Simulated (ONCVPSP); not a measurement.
# Run report: Cl, pseudopotential generation

Chlorine (Cl, Z = 17), core [Ne], reference valence 3s1 3p6, valence charge 7. Computed at this level: ONCV potential, PBE, scalar-relativistic, made with ONCVPSP 4.0.1.

## Output (extracts)
```
ONCVPSP  (Optimized Norm-Conservinng Vanderbilt PSeudopotential)
scalar-relativistic version 4.0.1

#   n    l    f        energy (Ha)
    1    0    2.00    -1.0115939E+02
    2    0    2.00    -9.3365921E+00
    2    1    6.00    -7.0917689E+00
    3    0    1.00    -7.8450552E-01
    3    1    6.00    -3.3585091E-01

Reference configufation results
  iterations    23
  all-electron total energy (Ha)   -4.60986679D+02

Begin loop to  construct optimized pseudo wave functions
and semi-local pseudopoentials for all angular momenta

   Wellstate for l =  0  n =  4
     eigenvalue =   1.7155
     asymptotic potential =   2.2155
     half-point radius =  2.1993

Calculating optimized projector #   1

 for l=   0

    Fraction of norm inside rc  0.197369
    Optimizing pswf for qcut=   7.71 a_B^-1,  ecut=  29.73 Ha
    Residual kinetic energy error=  8.22D-04 Ha

    Energy error per electron        Cutoff
         Ha          eV             Ha
         0.01000     0.27211       10.77
         0.00100     0.02721       27.86
         0.00010     0.00272      193.94
         0.00001     0.00027      233.38

Calculating optimized projector #   2

 for l=   0

    Fraction of norm inside rc  0.108865
    Optimizing pswf for qcut=   7.71 a_B^-1,  ecut=  29.73 Ha
    Residual kinetic energy error=  6.93D-04 Ha

    Energy error per electron        Cutoff
         Ha          eV             Ha
         0.01000     0.27211       16.73
         0.00100     0.02721       26.96
         0.00010     0.00272      233.89
         0.00001     0.00027      288.80

   Wellstate for l =  1  n =  5
     eigenvalue =   3.5641
     asymptotic potential =   4.0641
     half-point radius =  2.8365

Calculating optimized projector #   1

 for l=   1

    Fraction of norm inside rc  0.302618
    Optimizing pswf for qcut=   4.88 a_B^-1,  ecut=  11.93 Ha
    Residual kinetic energy error=  4.34D-04 Ha

    Energy error per electron        Cutoff
         Ha          eV             Ha
         0.01000     0.27211        5.30
         0.00100     0.02721        7.59
         0.00010     0.00272       46.24
         0.00001     0.00027       93.33

Calculating optimized projector #   2

 for l=   1

    Fraction of norm inside rc  0.096468
    Optimizing pswf for qcut=   4.88 a_B^-1,  ecut=  11.93 Ha
    Residual kinetic energy error=  1.78D-03 Ha

    Energy error per electron        Cutoff
         Ha          eV             Ha
         0.01000     0.27211        8.68
         0.00100     0.02721       14.16
         0.00010     0.00272       39.82
         0.00001     0.00027      124.76

   Wellstate for l =  2  n =  3
     eigenvalue =   0.3400
     asymptotic potential =   0.8400
     half-point radius =  3.6170

Calculating optimized projector #   1

 for l=   2

    Fraction of norm inside rc  0.180841
    Optimizing pswf for qcut=   6.60 a_B^-1,  ecut=  21.79 Ha
    Residual kinetic energy error=  4.91D-03 Ha

    Energy error per electron        Cutoff
         Ha          eV             Ha
         0.01000     0.27211       18.96
         0.00100     0.02721       48.69
         0.00010     0.00272       95.59
         0.00001     0.00027      110.97

Construct Vanderbilt / Kleinmman-Bylander projectors

B matrix Hermiticity error, ll=   0
   1   2    1.9230E-04

  Orthonormal projector coefficients -1.4814E+01  6.4166E+00

B matrix Hermiticity error, ll=   1
   1   2   -2.4397E-04

  Orthonormal projector coefficients  6.2008E+00  8.3254E-01

Pseudoatom total energy  -14.476645

Diagnostic tests using Vanderbilt-Kleinman-Bylander pseudopotentials
  1 or more projectors used as specified by nproj input data

   l    rcore       rmatch      e in        delta e   norm test  slope test

   0   1.0538560   1.0858534  -0.7845055   0.0000014   1.0000702   1.0000503
run_diag: lschvkbbe ERROR   2   1   0  60  1.71549448E+00  1.49394503E+00
   0   1.0538560   1.0858534   1.7154945  -0.2215494   0.0461680   0.0553713

   1   1.3548664   1.3960031  -0.3358509   0.0000341   1.0000592   0.9978906
   1   1.3548664   1.3960031   3.5641491  -0.0000201   1.0003507   1.0003507

   2   1.3070993   1.3467857   0.3400000   0.0000171   1.0000034   1.0000034

 Testing for bound ghosts
   n   l    E NL Schr. Eq   E Basis Diag.   E Cutoff

       0                       -8.663578    311.50  WARNING - GHOST(-)
   1   0       -0.784504       -0.741551    311.50

   2   1       -0.335817       -0.314010    120.19

 Testing for highly-localized positive-energy ghosts
       l    <radius>/rc     E Basis Diag.   E Cutoff

Test configuration 0

   n   l     f        eae           eps        diff
   1   0  2.0000 -101.15939060
   2   0  2.0000   -9.33659213
   2   1  6.0000   -7.09176892
   3   0  1.0000   -0.78450552   -0.78450407    1.44D-06
   3   1  6.0000   -0.33585091   -0.33581682    3.41D-05

    Total energies and differences
      AE_ref= -4.60986679D+02  AE_tst= -4.60986679D+02  dif=  0.00D+00
      PS_ref= -1.44766450D+01  PS_tst= -1.44766450D+01  dif=  2.66D-14
      PSP excitation error= -2.66D-14

Test configuration 1

   n   l     f        eae           eps        diff
   1   0  2.0000 -101.10868280
   2   0  2.0000   -9.28644538
   2   1  6.0000   -7.04225176
   3   0  2.0000   -0.76041725   -0.76041309    4.16D-06
   3   1  5.0000   -0.31586689   -0.31584443    2.25D-05

    Total energies and differences
      AE_ref= -4.60986679D+02  AE_tst= -4.61433302D+02  dif= -4.47D-01
      PS_ref= -1.44766450D+01  PS_tst= -1.49233027D+01  dif= -4.47D-01
      PSP excitation error=  3.41D-05

Test configuration 2

   n   l     f        eae           eps        diff
   1   0  2.0000 -101.58997250
   2   0  2.0000   -9.75782389
   2   1  6.0000   -7.51474620
   3   0  2.0000   -1.17943899   -1.17933460    1.04D-04
   3   1  4.0000   -0.71388463   -0.71376953    1.15D-04

    Total energies and differences
      AE_ref= -4.60986679D+02  AE_tst= -4.60923400D+02  dif=  6.33D-02
      PS_ref= -1.44766450D+01  PS_tst= -1.44134085D+01  dif=  6.32D-02
      PSP excitation error=  4.28D-05

Test configuration 3

   n   l     f        eae           eps        diff
   1   0  2.0000 -102.16287788
   2   0  2.0000  -10.31132582
   2   1  6.0000   -8.07035097
   3   0  2.0000   -1.65066312   -1.65011880    5.44D-04
   3   1  3.0000   -1.16439521   -1.16383770    5.58D-04

    Total energies and differences
      AE_ref= -4.60986679D+02  AE_tst= -4.59988241D+02  dif=  9.98D-01
      PS_ref= -1.44766450D+01  PS_tst= -1.34784710D+01  dif=  9.98D-01
      PSP excitation error=  2.64D-04

Test configuration 4

   n   l     f        eae           eps        diff
   1   0  2.0000 -103.55345251
   2   0  2.0000  -11.62888412
   2   1  6.0000   -9.39564964
   3   0  2.0000   -2.71129017   -2.70706018    4.23D-03
   3   1  1.0000   -2.18760453   -2.18322248    4.38D-03

    Total energies and differences
      AE_ref= -4.60986679D+02  AE_tst= -4.56660580D+02  dif=  4.33D+00
      PS_ref= -1.44766450D+01  PS_tst= -1.01545614D+01  dif=  4.32D+00
      PSP excitation error=  4.02D-03
```

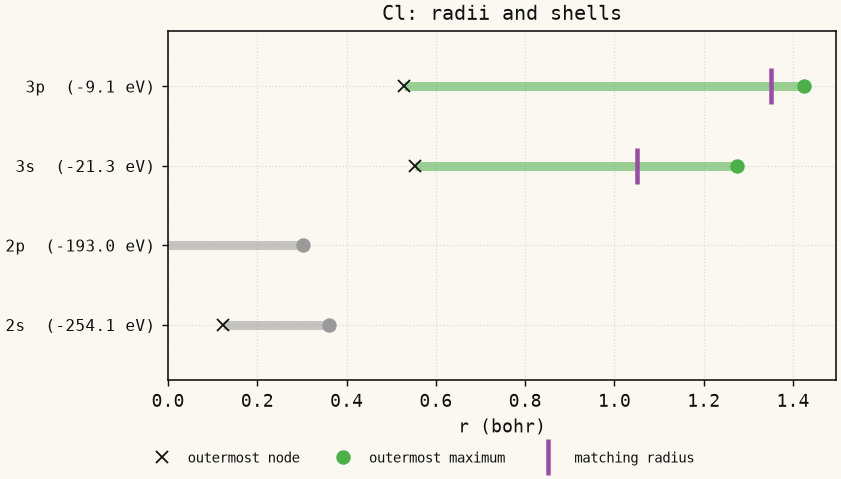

Fig. 1: Outer shells of the all-electron reference atom: each bar runs from the outermost node (or the nucleus) to the outermost maximum of u(r); the tick is the radius chosen for the pseudo-wave. Shells without a tick have no pseudo-wave of their own. Levels, nodes and maxima are from ld1.x, scalar-relativistic.

- Radii against the shells: 3s: 1.05 bohr, between node and maximum; 3p: 1.35 bohr, between node and maximum.

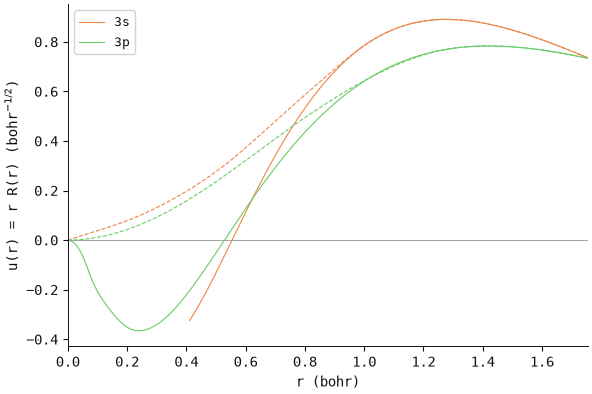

Fig. 2: Pseudo-waves (dashed) against the all-electron radial functions (solid). The innermost oscillations of some all-electron curves aren't drawn. Reference configuration 3s1 3p6.

- Matching radii: 3s at 1.05 bohr; 3p at 1.35 bohr. The curves merge smoothly, so the plot gives these only roughly.
- Nodes of the pseudo-waves: 3s has no node; 3p has no node. The potential isn't sound: its ghost test gives GHOST(-) flagged for s at -235.7 eV; no localised positive-energy state flagged.

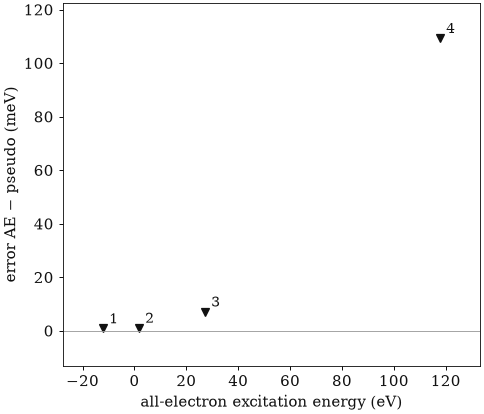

Fig. 3: Errors, all-electron minus pseudo, of the energies of valence configurations relative to the unpolarised reference 3s1 3p6. Points: 1 = 3s2 3p5; 2 = 3s2 3p4; 3 = 3s2 3p3; 4 = 3s2 3p1.

- Worst configuration: 3s2 3p1 (charge +4): the error is +109 meV on an all-electron energy of +117.72 eV relative to the reference, or 0.093 %.

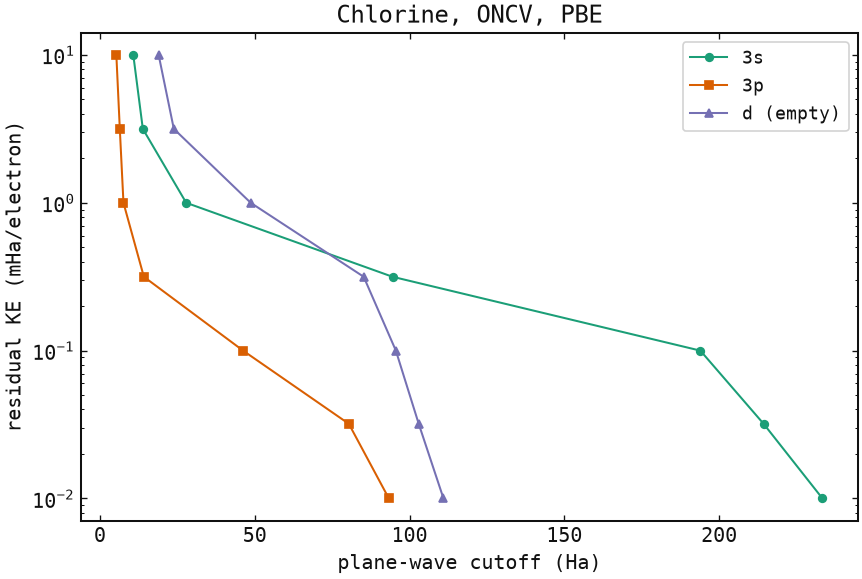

Fig. 4: Residual kinetic energy of the pseudo-waves (the first of each channel, and further valence shells) beyond the plane-wave cutoff, as the generator prints it.

- Hardest wave at 1 mHa per electron: d (empty), with rc = 1.30 bohr and qcut = 6.6 1/bohr. The optimisation minimises, but can't always remove, the kinetic energy above qcut²/2 = 21.8 Ha, and a larger rc would as a rule soften the wave at some cost in transferability.
- Cutoffs for the occupied states: 28 Ha for 1 mHa and 194 Ha for 0.1 mHa per electron. The first is set by 3s.
- Cutoffs for 1 mHa per electron: d (empty): 49 Ha; 3s: 28 Ha; 3p: 7.6 Ha.

## Input file
```
# ATOM AND REFERENCE CONFIGURATION
# atsym  z   nc   nv     iexc    psfile
  Cl 17.00    3    2        4      upf
#
#   n    l    f
    1    0    2.00
    2    0    2.00
    2    1    6.00
    3    0    1.00
    3    1    6.00
#
# PSEUDOPOTENTIAL AND OPTIMIZATION
# lmax
    2
#
#   l,   rc,      ep,       ncon, nbas, qcut
    0    1.05    0.00    4    9    7.70
    1    1.35    0.00    3    7    4.90
    2    1.30    0.34    4    7    6.60
#
# LOCAL POTENTIAL
# lloc, lpopt,  rc(5),   dvloc0
    4    5    0.75    3.00
#
# VANDERBILT-KLEINMAN-BYLANDER PROJECTORs
# l, nproj, debl
    0    2    2.50
    1    2    3.90
    2    1    2.20
#
# MODEL CORE CHARGE
# icmod, fcfact, rcfact
    0    0.00    0.00
#
# LOG DERIVATIVE ANALYSIS
# epsh1, epsh2, depsh
   -2.00    5.00    0.02
#
# OUTPUT GRID
# rlmax, drl
    6.00    0.01
#
# TEST CONFIGURATIONS
# ncnf
    4
# nvcnf
#   n    l    f
    2
    3    0    2.00
    3    1    5.00
#
    2
    3    0    2.00
    3    1    4.00
#
    2
    3    0    2.00
    3    1    3.00
#
    2
    3    0    2.00
    3    1    1.00
#
```

Command:
```bash
oncvpsp.x < Cl.dat > Cl.out
```

## Key numbers

- outcome: generated, with a ghost state
- cutoffs needed: 28 Ha and 194 Ha (the cutoffs at which the residual kinetic energy of the hardest occupied pseudo-wave falls to 1 and 0.1 mHa per electron); the channels without a valence shell are harder: d needs 49 Ha for 1 mHa
- ghost test: GHOST(-) flagged for s at -235.7 eV; no localised positive-energy state flagged
- largest excitation error: +109 meV (all-electron minus pseudo) for 3s2 3p1, out of 4 test configurations
- range over which the phases arctan(r R′/R) at the test radius agree within 0.05 rad (a looser test near the poles than one of phase shifts): s: over the whole range computed; p: over the whole range computed; d: up to about 4.9 Ha; f: not judged, local potential alone
- hardware: 1 CPU thread, shared host
- wall time: 2.3 s

## Notes

The potential has a bound ghost state, so it can't be used as it stands.
